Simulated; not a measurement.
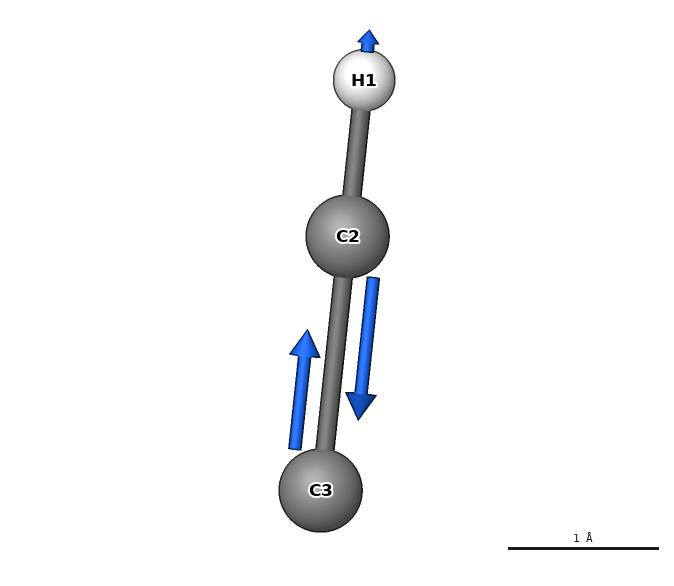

Arrows show the forces on the atoms, 0.1 Å of arrow for 1 eV/Å; forces under a tenth of the largest aren't drawn. State: neutral, doublet. Level of theory: U-PBE0/6-31G.

> On which atom is the force largest, and how large is it?

On C2: 9.68 eV/Å.

> Which bond do the forces act along most?

C2–C3, now 1.708 Å: the forces pull its atoms together, so a first step downhill shortens it.

List the force components in the frame of the picture (x right, y up, z towards the viewer), in eV/Å.

```
atom     Fx     Fy     Fz
  H1   0.16   1.53   0.10
  C2  −1.02  −9.60  −0.63
  C3   0.86   8.08   0.53
```
